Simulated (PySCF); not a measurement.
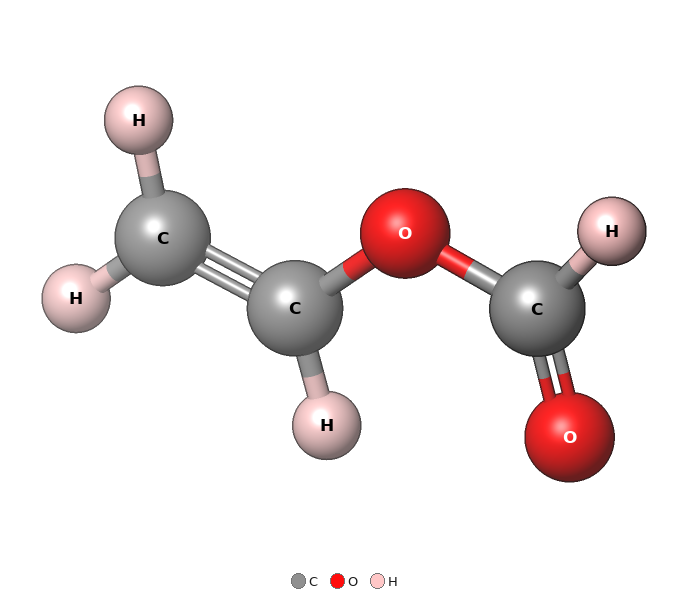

Orthographic view. Atoms fade into the background with distance from the viewer. Computed geometry: PBE0-D3(BJ)/def2-SVP optimisation. No frequency run is at hand to confirm it as a minimum.

> Give the standard InChI.

InChI=1S/C3H4O2/c1-2-5-3-4/h2-3H,1H2

Cost: the PBE0-D3(BJ)/def2-SVP geometry optimisation behind this (9 atoms in its input) took 34 s on one thread (processor not recorded).
